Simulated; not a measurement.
# Pair distribution of SiO₂ glass

A SiO₂ glass at 2.20 g/cm³. The cell comes from a melt at 5000 K, run with the pair potential of Pedone and co-workers (2006) and cooled to 300 K at 50 K/ps, and the energy was minimised. The density is an input, not a result. g(r) compares the number of pairs at each distance with that of a uniform spread of atoms; distances are smeared by 0.05 Å.

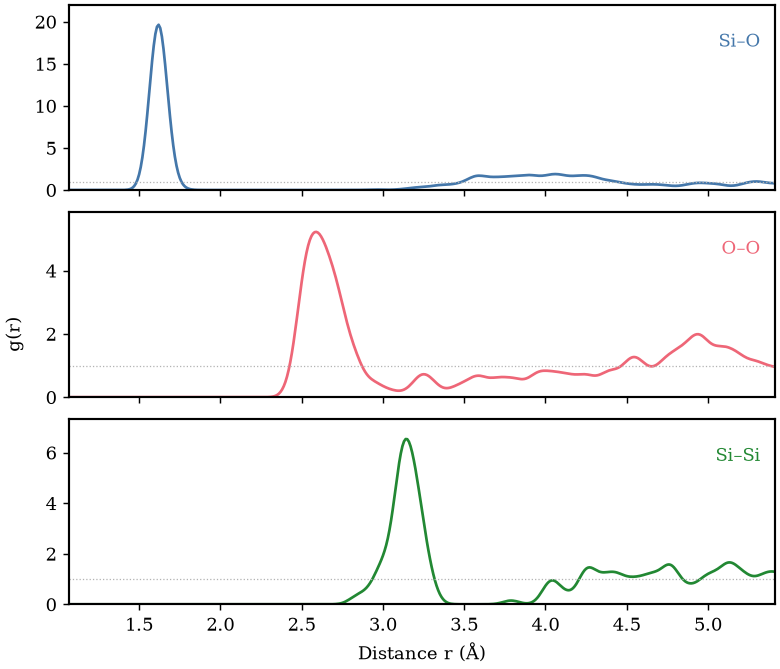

The Si–O bonds average 1.62 Å, with a spread of 0.03 Å, and no Si–O pair lies between 1.74 and 2.94 Å, so neighbours can be counted without a choice of cutoff: every Si atom has four. The first O–O peak is at 2.60 Å, 1.60 times the bond length; in a regular tetrahedron the edge is 1.63 times the distance from the centre to a corner. Beyond 5.4 Å, half the width of the box, the cell's own copies would show.

Values given without a source come from calculations.

Run time: 11 s on 4 threads of Arm Neoverse V1, shared host (SCF, PBE, SiO2, 84 atoms, k-mesh 1×1×1, cutoff 420 eV).
